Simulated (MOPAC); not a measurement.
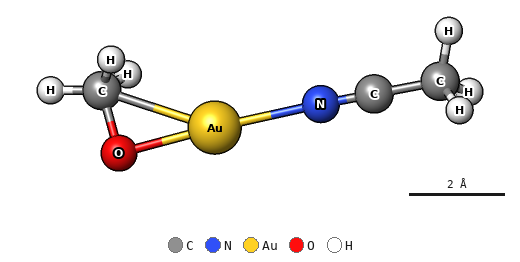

Fig. 1: The structure (ball-and-stick view, seen at a tilt). Sticks mark near contacts. Bond lengths as drawn: Au–C 2.58 Å, Au–N 2.32 Å, Au–O 2.11 Å, C–C 1.44 Å, C–H 1.10 to 1.11 Å, C–N 1.16 Å and C–O 1.40 Å.

## Run report: C$_{3}$H$_{6}$AuNO (charge +1), single-point calculation

The run: single-point calculation of C$_{3}$H$_{6}$AuNO, charge +1, multiplicity 2. Method and program: PM6-D3, unrestricted, dispersion D3 (MOPAC 23.2.5).

The geometry was optimised with PM6-D3.

## The program's output
```
MOPAC v23.2.5
PM6-D3 CALCULATION RESULTS

 *  PM6-D3     - CORRECT DISPERSION USING D3 METHOD
 *  DOUBLET    - SPIN STATE DEFINED AS A DOUBLET
 *
 *
 *
 *                 CHARGE ON SYSTEM = +1
 *
 *
 *
 *  1SCF       - DO 1 SCF AND THEN STOP
 *  THREADS=1  - MULTI-THREADING NOT USED
 *  AUX        - OUTPUT AUXILIARY INFORMATION
 *  DISP       - PRINT DISPERSION AND HYDROGEN BOND ENERGIES
PM6-D3 DOUBLET 1SCF CHARGE=1 DISP AUX(PRECISION=9) THREADS=1

   ATOM   CHEMICAL          X               Y               Z
  NUMBER   SYMBOL      (ANGSTROMS)     (ANGSTROMS)     (ANGSTROMS)

     1       C         -0.58189200  *  -2.27356700  *   3.00187400  *
     2       C         -0.31456100  *  -1.54621700  *   1.79406700  *
     3       N         -0.09959500  *  -0.95937500  *   0.82095600  *
     4      Au          0.35549600  *   0.16186000  *  -1.15984300  *
     5       O          0.79914800  *   1.10143700  *  -2.99623800  *
     6       C          0.43034300  *   2.36040600  *  -2.50157900  *
     7       H          0.33771000  *  -2.43400800  *   3.60238400  *
     8       H         -1.00974400  *  -3.27692400  *   2.79574600  *
     9       H         -1.30534700  *  -1.74349100  *   3.65542300  *
    10       H          0.57485600  *   3.09017200  *  -3.31499200  *
    11       H         -0.63848400  *   2.35317700  *  -2.21366400  *
    12       H          1.08435200  *   2.63736800  *  -1.65247100  *

          CARTESIAN COORDINATES

    NO.       ATOM           X           Y           Z

     1         C         -0.5819     -2.2736      3.0019
     2         C         -0.3146     -1.5462      1.7941
     3         N         -0.0996     -0.9594      0.8210
     4        Au          0.3555      0.1619     -1.1598
     5         O          0.7991      1.1014     -2.9962
     6         C          0.4303      2.3604     -2.5016
     7         H          0.3377     -2.4340      3.6024
     8         H         -1.0097     -3.2769      2.7957
     9         H         -1.3053     -1.7435      3.6554
    10         H          0.5749      3.0902     -3.3150
    11         H         -0.6385      2.3532     -2.2137
    12         H          1.0844      2.6374     -1.6525

           Empirical Formula: C3 H6 N O Au  =    12 atoms

      MOLECULAR POINT GROUP   :   C1

 DOUBLET STATE CALCULATION

          UHF CALCULATION, NO. OF ALPHA ELECTRONS =   20
                           NO. OF BETA  ELECTRONS =   19

 -------------------------------------------------------------------------------
 PM6-D3 DOUBLET 1SCF CHARGE=1 DISP AUX(PRECISION=9) THREADS=1

     1SCF WAS SPECIFIED, SO BFGS WAS NOT USED
     SCF FIELD WAS ACHIEVED

                              PM6-D3 CALCULATION

          FINAL HEAT OF FORMATION =        272.48318 KCAL/MOL =    1140.06961 KJ/MOL

          TOTAL ENERGY            =     -33561.90506 KCAL/MOL = ELECTRONIC ENERGY + CORE-CORE REPULSION
          ENERGY OF ATOMS         =      33836.20048 KCAL/MOL
                              SUM =        274.29542 KCAL/MOL
          DISPERSION ENERGY       =         -1.81119 KCAL/MOL
          H-BOND ENERGY           =         -0.00105 KCAL/MOL
                              SUM =        272.48318 KCAL/MOL = FINAL HEAT OF FORMATION

          TOTAL ENERGY            =      -1455.38195 EV
          ELECTRONIC ENERGY       =      -4549.38008 EV
          CORE-CORE REPULSION     =       3093.99813 EV
          COSMO AREA              =        151.13 SQUARE ANGSTROMS
          COSMO VOLUME            =        126.96 CUBIC ANGSTROMS

          IONIZATION POTENTIAL    =         15.040583 EV
          ALPHA SOMO LUMO (EV)    =        -15.528 -6.997
          BETA  SOMO LUMO (EV)    =        -15.041 -7.585
          NO. OF ALPHA ELECTRONS  =         20
          NO. OF BETA  ELECTRONS  =         19
          MOLECULAR WEIGHT        =        269.0530         POINT GROUP:  C1

          MOLECULAR DIMENSIONS (Angstroms)

            Atom       Atom       Distance
            H    10    H     8     8.96616
            O     5    H     9     2.96721
            H     7    H    11     2.44247

          SCF CALCULATIONS        =          1

          WALL-CLOCK TIME         =      0.043 SECONDS
          COMPUTATION TIME        =      0.043 SECONDS

   ATOM   CHEMICAL          X               Y               Z
  NUMBER   SYMBOL      (ANGSTROMS)     (ANGSTROMS)     (ANGSTROMS)

     1       C         -0.58189200  *  -2.27356700  *   3.00187400  *
     2       C         -0.31456100  *  -1.54621700  *   1.79406700  *
     3       N         -0.09959500  *  -0.95937500  *   0.82095600  *
     4      Au          0.35549600  *   0.16186000  *  -1.15984300  *
     5       O          0.79914800  *   1.10143700  *  -2.99623800  *
     6       C          0.43034300  *   2.36040600  *  -2.50157900  *
     7       H          0.33771000  *  -2.43400800  *   3.60238400  *
     8       H         -1.00974400  *  -3.27692400  *   2.79574600  *
     9       H         -1.30534700  *  -1.74349100  *   3.65542300  *
    10       H          0.57485600  *   3.09017200  *  -3.31499200  *
    11       H         -0.63848400  *   2.35317700  *  -2.21366400  *
    12       H          1.08435200  *   2.63736800  *  -1.65247100  *

                             CARTESIAN COORDINATES

   1    C       -0.581892000    -2.273567000     3.001874000
   2    C       -0.314561000    -1.546217000     1.794067000
   3    N       -0.099595000    -0.959375000     0.820956000
   4   Au        0.355496000     0.161860000    -1.159843000
   5    O        0.799148000     1.101437000    -2.996238000
   6    C        0.430343000     2.360406000    -2.501579000
   7    H        0.337710000    -2.434008000     3.602384000
   8    H       -1.009744000    -3.276924000     2.795746000
   9    H       -1.305347000    -1.743491000     3.655423000
  10    H        0.574856000     3.090172000    -3.314992000
  11    H       -0.638484000     2.353177000    -2.213664000
  12    H        1.084352000     2.637368000    -1.652471000

           Empirical Formula: C3 H6 N O Au  =    12 atoms

      MOLECULAR POINT GROUP   :   C1

          ALPHA EIGENVALUES
 -37.64152 -37.08446 -31.32812 -30.00607 -23.50679 -22.60296 -21.32837 -21.15524
 -20.21424 -20.21031 -19.39309 -18.14186 -17.51799 -17.51216 -16.46077 -16.11890
 -16.02698 -15.80339 -15.67684 -15.52845  -6.99740  -3.72053  -3.71906  -2.72337
  -1.59321  -0.37129  -0.20593   0.29268   0.65209   0.82112   0.82365   1.79259
  32.73903  35.90140  36.17954

           BETA EIGENVALUES
 -37.60917 -34.65034 -31.32886 -28.59248 -23.36590 -21.19865 -20.79821 -20.22705
 -20.22335 -20.07656 -19.40120 -17.54269 -17.53711 -16.18462 -15.91800 -15.86078
 -15.25218 -15.05703 -15.04058  -7.58516  -6.77008  -3.74478  -3.74347  -1.98881
  -1.60930  -0.27482  -0.16882   0.23599   0.77976   0.82111   0.82366   1.79035
  32.65267  35.99944  36.25650

              NET ATOMIC CHARGES AND DIPOLE CONTRIBUTIONS

  ATOM NO.   TYPE          CHARGE      No. of ELECS.   s-Pop       p-Pop       d-Pop
    1          C          -0.504545        4.5045     1.07998     3.42457
    2          C           0.396466        3.6035     1.11898     2.48455
    3          N          -0.449220        5.4492     1.71054     3.73868
    4         Au           0.799365       10.2006     0.70801     0.02187     9.47075
    5          O          -0.300631        6.3006     1.88862     4.41201
    6          C          -0.257855        4.2579     1.10105     3.15680
    7          H           0.235334        0.7647     0.76467
    8          H           0.235756        0.7642     0.76424
    9          H           0.234628        0.7654     0.76537
   10          H           0.265820        0.7342     0.73418
   11          H           0.173529        0.8265     0.82647
   12          H           0.171352        0.8286     0.82865
 DIPOLE           X         Y         Z       TOTAL
 POINT-CHG.    -1.771     0.051     5.447     5.728
 HYBRID         0.017    -0.279     0.092     0.294
 SUM           -1.754    -0.228     5.538     5.814

          ATOMIC ORBITAL ELECTRON POPULATIONS

     Atom    s        px        py        pz      x^2-y^2     xz        z^2       yz        xy
    1  C   1.07998   1.23115   1.16456   1.02886
    2  C   1.11898   0.79245   0.81799   0.87412
    3  N   1.71054   1.25115   1.24772   1.23981
    4 Au   0.70801   0.00177   0.00633   0.01376   1.99529   1.94816   1.76070   1.78824   1.97836
    5  O   1.88862   1.88152   1.27969   1.25080
    6  C   1.10105   1.11743   0.93267   1.10670
    7  H   0.76467
    8  H   0.76424
    9  H   0.76537
   10  H   0.73418
   11  H   0.82647
   12  H   0.82865

                    (SZ)    =    0.500000
                    (S**2)  =    1.299376

          ATOMIC ORBITAL SPIN POPULATIONS

    Atom   Total    s     px     py     pz   x^2-y^2  xz     z^2    yz     xy
         Atomic
    1  C -0.0027 -0.000 -0.000 -0.001 -0.002
    2  C  0.0051 -0.003  0.006  0.003 -0.001
    3  N -0.0297 -0.013 -0.006 -0.006 -0.004
    4 Au  0.1180  0.200 -0.000 -0.000 -0.000  0.001 -0.012 -0.018 -0.053  0.001
    5  O  0.8414  0.021  0.057  0.155  0.608
    6  C -0.0327 -0.007 -0.006 -0.048  0.028
    7  H  0.0003  0.000
    8  H  0.0003  0.000
    9  H  0.0003  0.000
   10  H  0.0678  0.068
   11  H  0.0176  0.018
   12  H  0.0144  0.014

 *                    *
 * JOB ENDED NORMALLY *
 *                    *

 TOTAL JOB TIME:             0.05 SECONDS

 == MOPAC DONE ==
```

This output came from the following input.

## Input (calc.mop)
```
PM6-D3 DOUBLET 1SCF CHARGE=1 DISP AUX(PRECISION=9) THREADS=1


C -0.581892 1 -2.273567 1 3.001874 1
C -0.314561 1 -1.546217 1 1.794067 1
N -0.099595 1 -0.959375 1 0.820956 1
Au 0.355496 1 0.161860 1 -1.159843 1
O 0.799148 1 1.101437 1 -2.996238 1
C 0.430343 1 2.360406 1 -2.501579 1
H 0.337710 1 -2.434008 1 3.602384 1
H -1.009744 1 -3.276924 1 2.795746 1
H -1.305347 1 -1.743491 1 3.655423 1
H 0.574856 1 3.090172 1 -3.314992 1
H -0.638484 1 2.353177 1 -2.213664 1
H 1.084352 1 2.637368 1 -1.652471 1
```

Command:
```bash
mopac calc.mop
```

## Key numbers

- outcome: converged
- total energy: −53.484300 hartree
- dispersion energy: −0.002886 hartree
- heat of formation: 272.48 kcal/mol
- basis functions: 35
- ⟨S²⟩: 1.299
- hardware: 1 thread of AMD EPYC (Zen 3), 128 GiB of memory available, shared host
- peak memory: 0.071 GiB

## Remarks

Also noted for this run: spin contamination. ⟨S²⟩ is 1.30 against 0.75 for a pure state: the solution is spin-contaminated. MOPAC's energies along a path are heats of formation.
